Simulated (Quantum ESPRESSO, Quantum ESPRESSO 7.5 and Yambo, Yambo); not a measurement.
# Quasiparticle gap of PbO2 (1T monolayer) in Yambo

Aim: the G0W0 gap of PbO2 (1T monolayer) on PBE, step by step.

Main program and level: Quantum ESPRESSO 7.5 and Yambo 5.3.0; PBE and many-body steps on it, plane waves.

### 1. Starting point

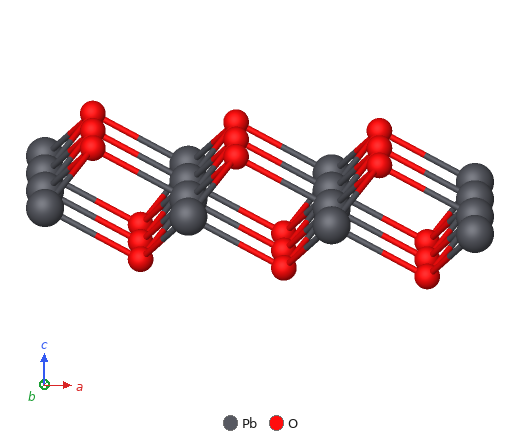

The cell as given, nearly edge on (lead dark grey, oxygen red). 3×3×1 cells are drawn. Some periodic images of atoms are drawn too.

The cell holds 3 atoms: 1 Pb and 2 O. Its edges and angles: a = 3.421 Å, b = 3.421 Å, c = 14.000 Å, α = 90.0°, β = 90.0°, γ = 120.0°. Vacuum lies along c.

The structure was relaxed with PBE. The runs that relaxed it are not among those shown. Spin-orbit coupling is left out unless a step names it.

### 2. Ground state

This step: Quantum ESPRESSO 7.5; DFT, PBE, plane waves, norm-conserving pseudopotentials.

The ground-state density comes first.

File pw.in:

```
&control
  calculation = 'scf'
  prefix = 'x'
  outdir = 'o'
  pseudo_dir = 'pseudo'
/
&system
  ibrav = 0
  nat = 3
  ntyp = 2
  ecutwfc = 76.0
  nbnd = 22
  force_symmorphic = .true.
/
&electrons
  conv_thr = 1e-10
  electron_maxstep = 80
  mixing_beta = 0.5
/
ATOMIC_SPECIES
  Pb 207.2 Pb.upf
  O 15.999 O.upf
CELL_PARAMETERS angstrom
  3.4214993371 0.0000000002 0.0000000000
  -1.7107496687 2.9631053448 0.0000000000
  0.0000000000 0.0000000000 14.0000000000
ATOMIC_POSITIONS crystal
  Pb 0.0000000000 0.0000000000 0.5000000000
  O 0.3333333333 0.6666666667 0.5760394741
  O 0.6666666667 0.3333333333 0.4239605259
K_POINTS automatic
  12 12 1 0 0 0
```

Command:

```bash
$ OMP_NUM_THREADS=1 mpirun -n 4 pw.x -nk 4 -in pw.in > pw.out
```

What it wrote:

```text
Program PWSCF v.7.5 starts

     This program is part of the open-source Quantum ESPRESSO suite
     for quantum simulation of materials; please cite
         "P. Giannozzi et al., J. Phys.:Condens. Matter 21 395502 (2009);
         "P. Giannozzi et al., J. Phys.:Condens. Matter 29 465901 (2017);
         "P. Giannozzi et al., J. Chem. Phys. 152 154105 (2020);
     in publications or presentations arising from this work. More details at
     Message from routine setup:
     using ibrav=0 with symmetry is DISCOURAGED, use correct ibrav instead

     G-vector sticks info

     bravais-lattice index     =            0
     lattice parameter (alat)  =       6.4657  a.u.
     unit-cell volume          =     957.8295 (a.u.)^3
     number of atoms/cell      =            3
     number of atomic types    =            2
     number of electrons       =        34.00
     number of Kohn-Sham states=           22
     kinetic-energy cutoff     =      76.0000  Ry
     charge density cutoff     =     304.0000  Ry
     scf convergence threshold =      1.0E-10
     mixing beta               =       0.5000
     number of iterations used =            8  plain     mixing
     Exchange-correlation= PBE
                           (   1   4   3   4   0   0   0)

     celldm(1)=   6.465697  celldm(2)=   0.000000  celldm(3)=   0.000000
     celldm(4)=   0.000000  celldm(5)=   0.000000  celldm(6)=   0.000000

     crystal axes: (cart. coord. in units of alat)
               a(1) = (   1.000000   0.000000   0.000000 )
               a(2) = (  -0.500000   0.866025   0.000000 )
               a(3) = (   0.000000   0.000000   4.091773 )

     reciprocal axes: (cart. coord. in units 2 pi/alat)
               b(1) = (  1.000000  0.577350 -0.000000 )
               b(2) = ( -0.000000  1.154701  0.000000 )
               b(3) = (  0.000000 -0.000000  0.244393 )
     Pseudo is Norm-conserving + core correction, Zval = 22.0
     Generated using ONCVPSP code by D. R. Hamann
     Using radial grid of 1692 points,  7 beta functions with:
     Pseudo is Norm-conserving + core correction, Zval =  6.0
     Generated using ONCVPSP code by D. R. Hamann
     Using radial grid of  936 points,  5 beta functions with:
     Pb               22.00   207.20000     Pb( 1.00)
     O                 6.00    15.99900     O ( 1.00)

     12 Sym. Ops., with inversion, found

   Cartesian axes

     site n.     atom                  positions (alat units)
         1        Pb     tau(   1) = (   0.0000000   0.0000000   2.0458867  )
         2        O      tau(   2) = (  -0.0000000   0.5773503   2.3570230  )
         3        O      tau(   3) = (   0.5000000   0.2886751   1.7347504  )

     number of k points=    19
                       cart. coord. in units 2pi/alat
        k(    1) = (   0.0000000   0.0000000   0.0000000), wk =   0.0138889
        k(    2) = (  -0.0000000   0.0962250   0.0000000), wk =   0.0833333
        k(    3) = (  -0.0000000   0.1924501   0.0000000), wk =   0.0833333
        k(    4) = (  -0.0000000   0.2886751   0.0000000), wk =   0.0833333
        k(    5) = (  -0.0000000   0.3849002   0.0000000), wk =   0.0833333
        k(    6) = (  -0.0000000   0.4811252   0.0000000), wk =   0.0833333
        k(    7) = (   0.0000000  -0.5773503   0.0000000), wk =   0.0416667
        k(    8) = (   0.0833333   0.1443376   0.0000000), wk =   0.0833333
        k(    9) = (   0.0833333   0.2405626   0.0000000), wk =   0.1666667
        k(   10) = (   0.0833333   0.3367877   0.0000000), wk =   0.1666667
     [... 7 further rows ...]
        k(   18) = (   0.2500000   0.5292377   0.0000000), wk =   0.1666667
        k(   19) = (   0.3333333   0.5773503   0.0000000), wk =   0.0277778

     Dense  grid:    85605 G-vectors     FFT dimensions: (  36,  36, 150)

     Initial potential from superposition of free atoms

     starting charge      33.9978, renormalised to      34.0000
     Starting wfcs are   21 randomized atomic wfcs +    1 random wfcs

     per-process dynamical memory:    67.5 Mb

     Self-consistent Calculation

     iteration #  1     ecut=    76.00 Ry     beta= 0.50

     total energy              =    -485.28045035 Ry
     estimated scf accuracy    <       0.75343945 Ry

     iteration #  2     ecut=    76.00 Ry     beta= 0.50

     total energy              =    -485.51005078 Ry
     estimated scf accuracy    <       0.27965666 Ry

     iteration #  3     ecut=    76.00 Ry     beta= 0.50

     total energy              =    -485.55824806 Ry
     estimated scf accuracy    <       0.00577641 Ry

     iteration #  4     ecut=    76.00 Ry     beta= 0.50

     total energy              =    -485.55881712 Ry
     estimated scf accuracy    <       0.00051199 Ry

     iteration #  5     ecut=    76.00 Ry     beta= 0.50

     total energy              =    -485.55890584 Ry
     estimated scf accuracy    <       0.00001228 Ry

     iteration #  6     ecut=    76.00 Ry     beta= 0.50

     total energy              =    -485.55890802 Ry
     estimated scf accuracy    <       0.00000110 Ry

     iteration #  7     ecut=    76.00 Ry     beta= 0.50

     total energy              =    -485.55890833 Ry
     estimated scf accuracy    <       0.00000010 Ry

     iteration #  8     ecut=    76.00 Ry     beta= 0.50

     total energy              =    -485.55890835 Ry
     estimated scf accuracy    <       0.00000003 Ry

     iteration #  9     ecut=    76.00 Ry     beta= 0.50

     total energy              =    -485.55890836 Ry
     estimated scf accuracy    <          9.7E-10 Ry

     iteration # 10     ecut=    76.00 Ry     beta= 0.50

     End of self-consistent calculation

          k = 0.0000 0.0000 0.0000 ( 10591 PWs)   bands (ev):

  -140.5743 -82.3227 -82.2576 -82.2576 -20.3937 -18.6464 -17.9879 -17.9879
   -17.6862 -17.6793 -17.6793  -7.3453  -3.9797  -3.9797  -3.3408  -3.1907
    -3.1907  -1.5877   2.3299   4.7574   5.3375   6.4010

          k =-0.0000 0.0962 0.0000 ( 10663 PWs)   bands (ev):

  -140.5744 -82.3226 -82.2578 -82.2576 -20.3297 -18.9196 -17.9658 -17.8070
   -17.6821 -17.6817 -17.5530  -7.5038  -4.1406  -4.0804  -3.4751  -3.1739
    -3.1620  -1.3485   2.5597   4.8413   5.4602   6.3626

          k =-0.0000 0.1925 0.0000 ( 10679 PWs)   bands (ev):

  -140.5744 -82.3226 -82.2585 -82.2578 -20.1585 -19.3105 -17.9086 -17.7847
   -17.6840 -17.6688 -17.0818  -7.9223  -4.5863  -4.3435  -3.6721  -3.1341
    -3.1173  -0.8069   3.1018   5.0357   5.8270   6.0811

          k =-0.0000 0.2887 0.0000 ( 10700 PWs)   bands (ev):

     [... further k-points ...]

     highest occupied, lowest unoccupied level (ev):    -2.8298   -1.5877

!    total energy              =    -485.55890836 Ry
     estimated scf accuracy    <          4.5E-11 Ry

     The total energy is the sum of the following terms:
     one-electron contribution =   -1362.20437725 Ry
     hartree contribution      =     673.87819455 Ry
     xc contribution           =     -84.64008743 Ry
     ewald contribution        =     287.40736178 Ry

     convergence has been achieved in  10 iterations

     XML data file, charge density, pseudopotentials, collected wavefunctions

=------------------------------------------------------------------------------=
   JOB DONE.
=------------------------------------------------------------------------------=
```

Elapsed: 15 s, on 4 MPI ranks of Arm Neoverse V2, shared host; peak memory 0.48 GiB.

This step gave:

* total energy: -6606.3655 eV
* gap: 1.242 eV
* k of the valence top: 0.1667, 0.4167, 0
* k of the conduction bottom: 0, 0, 0
* least direct gap: 1.603 eV

The gap is indirect, with the least direct gap 0.36 eV higher.

### 3. Bands along the symmetry lines

The cheap functional maps the bands first; the places of the edges decide which points the dearer methods must see.

File pw.in:

```
&control
  calculation = 'bands'
  prefix = 'x'
  outdir = 'o'
  pseudo_dir = 'pseudo'
/
&system
  ibrav = 0
  nat = 3
  ntyp = 2
  ecutwfc = 76.0
  nbnd = 23
  force_symmorphic = .true.
/
&electrons
  conv_thr = 1e-9
  electron_maxstep = 80
  diago_full_acc = .true.
  diago_thr_init = 5e-6
/
ATOMIC_SPECIES
  Pb 207.2 Pb.upf
  O 15.999 O.upf
CELL_PARAMETERS angstrom
  3.4214993371 0.0000000002 0.0000000000
  -1.7107496687 2.9631053448 0.0000000000
  0.0000000000 0.0000000000 14.0000000000
ATOMIC_POSITIONS crystal
  Pb 0.0000000000 0.0000000000 0.5000000000
  O 0.3333333333 0.6666666667 0.5760394741
  O 0.6666666667 0.3333333333 0.4239605259
K_POINTS crystal
  25
  0.00000000 0.00000000 0.00000000 1
  0.06250000 0.00000000 0.00000000 1
  0.12500000 0.00000000 0.00000000 1
  0.18750000 0.00000000 0.00000000 1
  0.25000000 0.00000000 0.00000000 1
  0.31250000 0.00000000 0.00000000 1
  0.37500000 0.00000000 0.00000000 1
  0.43750000 0.00000000 0.00000000 1
  0.50000000 0.00000000 0.00000000 1
  0.47916667 0.04166667 0.00000000 1
  0.45833333 0.08333333 0.00000000 1
  0.43750000 0.12500000 0.00000000 1
  0.41666666 0.16666666 0.00000000 1
  0.39583333 0.20833333 0.00000000 1
  0.37500000 0.25000000 0.00000000 1
  0.35416666 0.29166666 0.00000000 1
  0.33333333 0.33333333 0.00000000 1
  0.29166666 0.29166666 0.00000000 1
  0.25000000 0.25000000 0.00000000 1
  0.20833333 0.20833333 0.00000000 1
  0.16666666 0.16666666 0.00000000 1
  0.12500000 0.12500000 0.00000000 1
  0.08333333 0.08333333 0.00000000 1
  0.04166667 0.04166667 0.00000000 1
  0.00000000 0.00000000 0.00000000 1
```

What it wrote:

```text
[banner, memory and clock lines left out]
Program PWSCF v.7.5 starts

     Atomic positions and unit cell read from directory:
     o/x.save/

     Message from routine setup:
     using ibrav=0 with symmetry is DISCOURAGED, use correct ibrav instead

     G-vector sticks info

     bravais-lattice index     =            0
     lattice parameter (alat)  =       6.4657  a.u.
     unit-cell volume          =     957.8295 (a.u.)^3
     number of atoms/cell      =            3
     number of atomic types    =            2
     number of electrons       =        34.00
     number of Kohn-Sham states=           23
     kinetic-energy cutoff     =      76.0000  Ry
     charge density cutoff     =     304.0000  Ry
     Exchange-correlation= PBE
                           (   1   4   3   4   0   0   0)

     celldm(1)=   6.465697  celldm(2)=   0.000000  celldm(3)=   0.000000
     celldm(4)=   0.000000  celldm(5)=   0.000000  celldm(6)=   0.000000

     crystal axes: (cart. coord. in units of alat)
               a(1) = (   1.000000   0.000000   0.000000 )
               a(2) = (  -0.500000   0.866025   0.000000 )
               a(3) = (   0.000000   0.000000   4.091773 )

     reciprocal axes: (cart. coord. in units 2 pi/alat)
               b(1) = (  1.000000  0.577350 -0.000000 )
               b(2) = ( -0.000000  1.154701  0.000000 )
               b(3) = (  0.000000 -0.000000  0.244393 )
     Pseudo is Norm-conserving + core correction, Zval = 22.0
     Generated using ONCVPSP code by D. R. Hamann
     Using radial grid of 1692 points,  7 beta functions with:
     Pseudo is Norm-conserving + core correction, Zval =  6.0
     Generated using ONCVPSP code by D. R. Hamann
     Using radial grid of  936 points,  5 beta functions with:
     Pb               22.00   207.20000     Pb( 1.00)
     O                 6.00    15.99900     O ( 1.00)

     12 Sym. Ops., with inversion, found

   Cartesian axes

     site n.     atom                  positions (alat units)
         1        Pb     tau(   1) = (   0.0000000   0.0000000   2.0458867  )
         2        O      tau(   2) = (  -0.0000000   0.5773503   2.3570230  )
         3        O      tau(   3) = (   0.5000000   0.2886751   1.7347504  )

     number of k points=    25
                       cart. coord. in units 2pi/alat
        k(    1) = (   0.0000000   0.0000000   0.0000000), wk =   0.0800000
        k(    2) = (   0.0625000   0.0360844   0.0000000), wk =   0.0800000
        k(    3) = (   0.1250000   0.0721688   0.0000000), wk =   0.0800000
[...]
[... 13 further rows ...]
        k(   24) = (   0.0416667   0.0721688   0.0000000), wk =   0.0800000
        k(   25) = (   0.0000000   0.0000000   0.0000000), wk =   0.0800000

     Dense  grid:    85605 G-vectors     FFT dimensions: (  36,  36, 150)

     The potential is recalculated from file :
     o/x.save/charge-density

     Starting wfcs are   21 randomized atomic wfcs +    2 random wfcs

     Band Structure Calculation

     End of band structure calculation

          k = 0.0000 0.0000 0.0000 ( 10591 PWs)   bands (ev):

  -140.5744 -82.3227 -82.2576 -82.2576 -20.3937 -18.6463 -17.9880 -17.9880
   -17.6863 -17.6793 -17.6793  -7.3453  -3.9796  -3.9796  -3.3408  -3.1907
    -3.1907  -1.5876   2.3299   4.7574   5.3375   6.4010   7.6556

          k = 0.0625 0.0361 0.0000 ( 10657 PWs)   bands (ev):

  -140.5745 -82.3227 -82.2578 -82.2577 -20.3573 -18.8218 -17.9753 -17.8488
[...]
-3.1697  -1.4484   2.4627   4.8055   5.4065   6.3864   7.4553

          k = 0.1250 0.0722 0.0000 ( 10677 PWs)   bands (ev):

[...]
-3.1442  -1.0962   2.8105   4.9346   5.6134   6.2475   7.2003

[...]
k = 0.0417 0.0722 0.0000 ( 10653 PWs)   bands (ev):

[...]
-3.1636  -1.4047   2.5051   4.8210   5.4295   6.3775   7.4051

          k = 0.0000 0.0000 0.0000 ( 10591 PWs)   bands (ev):

  -140.5744 -82.3227 -82.2576 -82.2576 -20.3937 -18.6463 -17.9880 -17.9880
   -17.6863 -17.6793 -17.6793  -7.3453  -3.9796  -3.9796  -3.3408  -3.1907
    -3.1907  -1.5876   2.3299   4.7574   5.3375   6.4011   7.6556

     XML data file, pseudopotentials, collected wavefunctions
```

Run time: 6.5 s. Hardware: 4 MPI ranks; peak memory 0.37 GiB; 26 s of CPU time.

This step gave:

```
gap                        : 1.242 eV
k of the valence top       : 0.4167, 0.1667, 0
k of the conduction bottom : 0, 0, 0
least direct gap           : 1.603 eV
```

The gap is 1.242 eV, as in the run before at this level.

Electronic bands along the path, in eV, zero at the top of the highest filled band:

```tsv
point	band 14	band 15	band 16	band 17	band 18	band 19	band 20	band 21
Γ	-1.15	-0.51	-0.36	-0.36	1.24	5.16	7.59	8.17
M	-2.50	-1.07	-0.17	-0.03	3.17	6.68	9.19	10.88
K	-2.88	-2.18	-0.09	-0.09	3.68	8.80	9.12	9.12
Γ	-1.15	-0.51	-0.36	-0.36	1.24	5.16	7.59	8.17
```

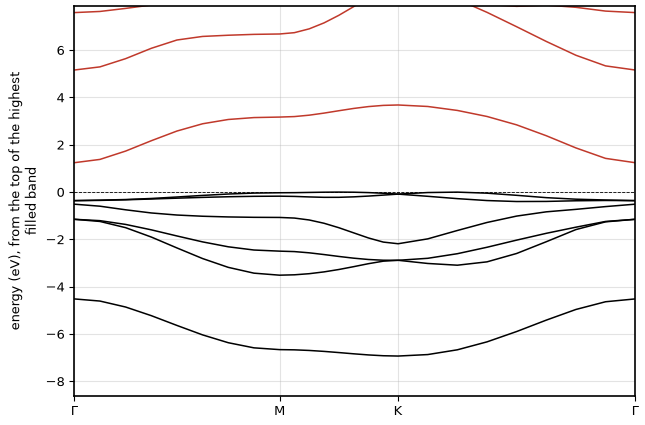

Electronic bands along the path; lines of filled and empty bands in two colours.

### 4. Empty states on the mesh, 9×9×1 mesh, 292 bands

The sums over transitions need many empty states on a uniform mesh; this step solves for them.

File pw.in:

```
&control
  calculation = 'nscf'
  prefix = 'x'
  outdir = 'o'
  pseudo_dir = 'pseudo'
/
&system
  ibrav = 0
  nat = 3
  ntyp = 2
  ecutwfc = 76.0
  nbnd = 292
  force_symmorphic = .true.
/
&electrons
  conv_thr = 1e-9
  electron_maxstep = 80
  diago_full_acc = .true.
  diago_thr_init = 5e-6
/
ATOMIC_SPECIES
  Pb 207.2 Pb.upf
  O 15.999 O.upf
CELL_PARAMETERS angstrom
  3.4214993371 0.0000000002 0.0000000000
  -1.7107496687 2.9631053448 0.0000000000
  0.0000000000 0.0000000000 14.0000000000
ATOMIC_POSITIONS crystal
  Pb 0.0000000000 0.0000000000 0.5000000000
  O 0.3333333333 0.6666666667 0.5760394741
  O 0.6666666667 0.3333333333 0.4239605259
K_POINTS automatic
  9 9 1 0 0 0
```

What it wrote:

```text
[banner, memory and clock lines left out]
Program PWSCF v.7.5 starts

     Atomic positions and unit cell read from directory:
     o/x.save/

     Message from routine setup:
     using ibrav=0 with symmetry is DISCOURAGED, use correct ibrav instead

     G-vector sticks info

     bravais-lattice index     =            0
     lattice parameter (alat)  =       6.4657  a.u.
     unit-cell volume          =     957.8295 (a.u.)^3
     number of atoms/cell      =            3
     number of atomic types    =            2
     number of electrons       =        34.00
     number of Kohn-Sham states=          292
     kinetic-energy cutoff     =      76.0000  Ry
     charge density cutoff     =     304.0000  Ry
     Exchange-correlation= PBE
                           (   1   4   3   4   0   0   0)

     celldm(1)=   6.465697  celldm(2)=   0.000000  celldm(3)=   0.000000
     celldm(4)=   0.000000  celldm(5)=   0.000000  celldm(6)=   0.000000

     crystal axes: (cart. coord. in units of alat)
               a(1) = (   1.000000   0.000000   0.000000 )
               a(2) = (  -0.500000   0.866025   0.000000 )
               a(3) = (   0.000000   0.000000   4.091773 )

     reciprocal axes: (cart. coord. in units 2 pi/alat)
               b(1) = (  1.000000  0.577350 -0.000000 )
               b(2) = ( -0.000000  1.154701  0.000000 )
               b(3) = (  0.000000 -0.000000  0.244393 )
     Pseudo is Norm-conserving + core correction, Zval = 22.0
     Generated using ONCVPSP code by D. R. Hamann
     Using radial grid of 1692 points,  7 beta functions with:
     Pseudo is Norm-conserving + core correction, Zval =  6.0
     Generated using ONCVPSP code by D. R. Hamann
     Using radial grid of  936 points,  5 beta functions with:
     Pb               22.00   207.20000     Pb( 1.00)
     O                 6.00    15.99900     O ( 1.00)

     12 Sym. Ops., with inversion, found

   Cartesian axes

     site n.     atom                  positions (alat units)
         1        Pb     tau(   1) = (   0.0000000   0.0000000   2.0458867  )
         2        O      tau(   2) = (  -0.0000000   0.5773503   2.3570230  )
         3        O      tau(   3) = (   0.5000000   0.2886751   1.7347504  )

     number of k points=    12
                       cart. coord. in units 2pi/alat
        k(    1) = (   0.0000000   0.0000000   0.0000000), wk =   0.0246914
        k(    2) = (  -0.0000000   0.1283001   0.0000000), wk =   0.1481481
        k(    3) = (  -0.0000000   0.2566001   0.0000000), wk =   0.1481481
[...]
k(   11) = (   0.2222222   0.5132002   0.0000000), wk =   0.2962963
        k(   12) = (   0.3333333   0.5773503   0.0000000), wk =   0.0493827

     Dense  grid:    85605 G-vectors     FFT dimensions: (  36,  36, 150)

     The potential is recalculated from file :
     o/x.save/charge-density

     Starting wfcs are   21 randomized atomic wfcs +  271 random wfcs

     Band Structure Calculation

     End of band structure calculation

          k = 0.0000 0.0000 0.0000 ( 10591 PWs)   bands (ev):

  -140.5744 -82.3227 -82.2576 -82.2576 -20.3937 -18.6463 -17.9880 -17.9880
   -17.6863 -17.6793 -17.6793  -7.3453  -3.9796  -3.9796  -3.3408  -3.1907
    -3.1907  -1.5876   2.3299   4.7574   5.3375   6.4010   7.6556   7.6556
[...]
[... 25 further rows ...]
[...]
86.3638  87.2425  87.2426  87.9014

          k =-0.0000 0.1283 0.0000 ( 10669 PWs)   bands (ev):

[...]
[... 25 further rows ...]
[...]
86.5163  86.6869  87.0501  87.1128

          k =-0.0000 0.2566 0.0000 ( 10665 PWs)   bands (ev):

[...]
30.4294  30.4334  30.7733  31.1605  31.8660  32.1384  32.6267  33.1223
     [... 25 further rows ...]
    86.1773  86.4719  86.8519  86.9586  87.3040  87.5270  88.2774  88.3193
    88.4278  88.8283  88.8688  89.2125

          k =-0.0000 0.3849 0.0000 ( 10720 PWs)   bands (ev):

     [... further k-points ...]

     highest occupied, lowest unoccupied level (ev):    -2.8329   -1.5876

     XML data file, pseudopotentials, collected wavefunctions
```

The job ended after 1.7 min (4 MPI ranks; peak memory 1.3 GiB).

This step gave:

| Property | Result |
| --- | --- |
| gap | 1.245 eV |
| k of the valence top | 0.2222, 0.3333, 0 |
| k of the conduction bottom | 0, 0, 0 |
| least direct gap | 1.603 eV |
| k points computed | 12 |
| lowest point of the top converged band, above the valence top | 89.9457 eV |

On this mesh the gap is 1.245 eV.

(Part 1 of 2 ends here.)

[Paths, hosts, dates, memory and timing lines, banners, echoed tables and standing remarks are left out of the program output.]

[Logs are printed without paths, hosts, clocks, repeated set-up lines and the standing remarks that a program may print on its own settings, such as how far it seeks lower states.]

[Runs of the session that timed out or met a known fault of the program may be left out.]

[Hosts, paths, dates, database ids (printed as entryN), source tags and the programs' standing remarks are cut or masked in the printed files.]
